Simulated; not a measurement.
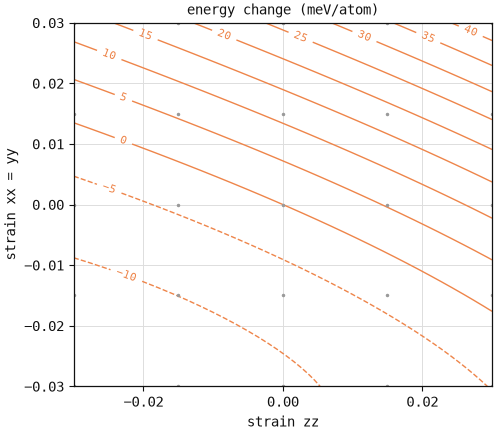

The picture above shows the map of the energy change over strain zz and strain xx = yy.

Calculation: biaxial strain in the xy plane and strain along z of a crystal, fractional coordinates fixed, by plane-wave density functional theory with PAW datasets, free energies less that of the undisturbed cell, pressure positive in compression. Level: PBEsol, no spin polarisation.

### For which of these solids was it computed?
A. Na, Im-3m (No. 229), 38.0 Å³/atom
B. Ca, Fm-3m (No. 225), 43.6 Å³/atom
C. SrMg, Pm-3m (No. 221), 29.7 Å³/atom

B, Ca: energy change from −11.44 meV/atom to 43.70 meV/atom. The others give: Na, energy change from −1.81 meV/atom to 13.14 meV/atom; SrMg, energy change from −58 meV/atom to 109 meV/atom.

For Ca, limits of the calculation: reference crystal is not relaxed.

For Na, limits of the calculation: reference crystal is not relaxed.

For SrMg, limits of the calculation: reference crystal is not relaxed.

Timing: 73 of the runs behind this (PBEsol single point) took 1.5 to 10 s of wall time each (median 4.9 s), on one thread of Arm Neoverse V1 or Arm Neoverse V2. The hosts were shared, and the program was a development build.
